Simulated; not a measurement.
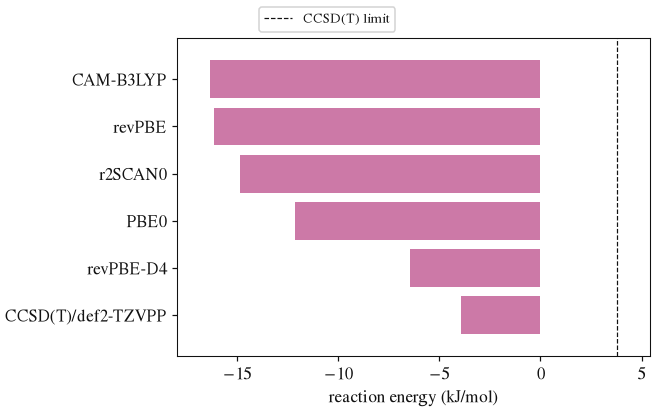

Electronic reaction energy of C₃H₆F₂ (CC(C)(F)F) + HF (F) → C₂H₃F₃ (CC(F)(F)F) + CH₄ (C) (SMILES in brackets) at several levels (functionals in def2-TZVPP unless a basis is named), isolated molecules at PBE0-D4 triple-zeta geometries, minima by their frequencies, no zero-point or thermal terms. The line is frozen-core CCSD(T) at the basis limit (MP2 extrapolated from triple and quadruple zeta, plus CCSD(T) less MP2 in a smaller set). No dispersion term is added to CAM-B3LYP, revPBE, r2SCAN0 and PBE0. The distance of CCSD(T)/def2-TZVPP to the limit includes basis error. The limit lies 7.7 kJ/mol from CCSD(T)/def2-TZVPP, so the line itself is uncertain by a part of that.

Question: What range do the values span, the line included?

Answer: From −16.4 kJ/mol (CAM-B3LYP) to 3.8 kJ/mol (CCSD(T) limit).

Question: What do zero-point energy and temperature add?

Answer: Zero-point change −0.2 kJ/mol; at 298.15 K and 1 bar the CCSD(T) limit plus thermal terms gives an enthalpy of reaction of 2.7 and a free energy of 3.8 kJ/mol (harmonic PBE0-D4 modes, ideal gas).
